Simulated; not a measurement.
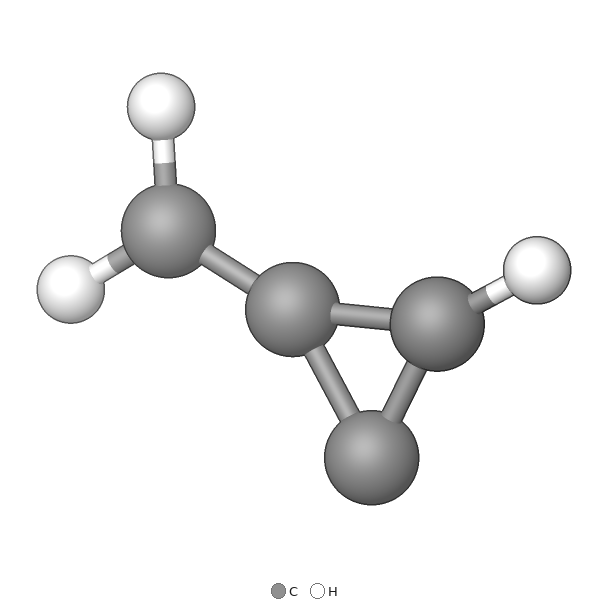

The species has charge −1 and is a spin singlet. The geometry was computed by an optimisation with PBE0-D4/def2-TZVPD. No frequency run is at hand to confirm it as a minimum.

### Which formula does it have?

C₄H₃⁻, 7 atoms: 4 carbon and 3 hydrogen.

### How many bonds of each kind are drawn?

4 C–C, 3 C–H. Sticks follow a distance rule.

The PBE0-D4/def2-TZVPD run behind this (7 atoms in its input) took 19 s on 2 threads of Arm Neoverse V1. The host was shared, so the time is rough. The program was a development build.
